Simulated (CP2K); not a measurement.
# Short-range order in 67SiO₂–33Al₂O₃ (mol %) glass

A 67SiO₂–33Al₂O₃ (mol %) glass at 2.74 g/cm³. The cell comes from a melt at 4000 K, run with the pair potential of Pedone and co-workers (2006) and cooled to 300 K at 800 K/ps. After that cell and atoms were relaxed with PBE in CP2K, which took the density from 2.60 to 2.74 g/cm³. g(r) compares the number of pairs at each distance with that of a uniform spread of atoms; distances are smeared by 0.07 Å.

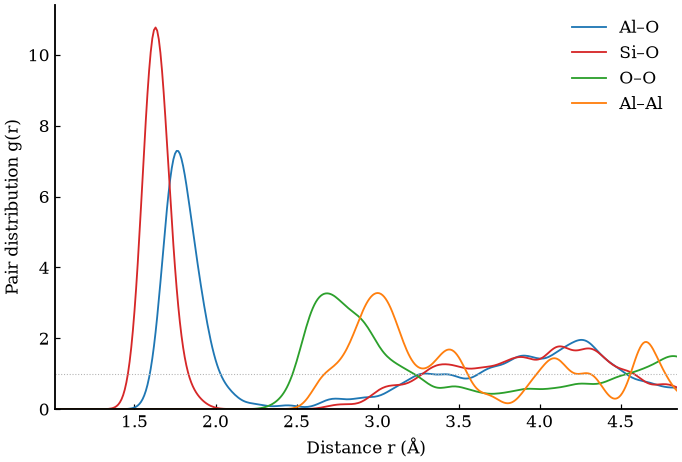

The Al–O bonds average 1.83 Å, with a spread of 0.14 Å. Any cutoff between 2.46 and 2.68 Å counts the same neighbours: 4.29 for each Al atom on average. The Si–O bonds average 1.65 Å, with a spread of 0.06 Å, and no Si–O pair lies between 1.89 and 2.73 Å, so neighbours can be counted without a choice of cutoff: every Si atom has four. Beyond 4.9 Å, half the width of the box, the cell's own copies would show.

Values given without a source come from calculations.

Cost of the run (CP2K, relaxation, PBE, Al2Si2O7, 77 atoms, k-mesh 1×1×1, basis DZVP-MOLOPT-SR-GTH): 20 min of wall time on 2 MPI ranks of Intel Xeon 6975P-C (Granite Rapids), shared host.
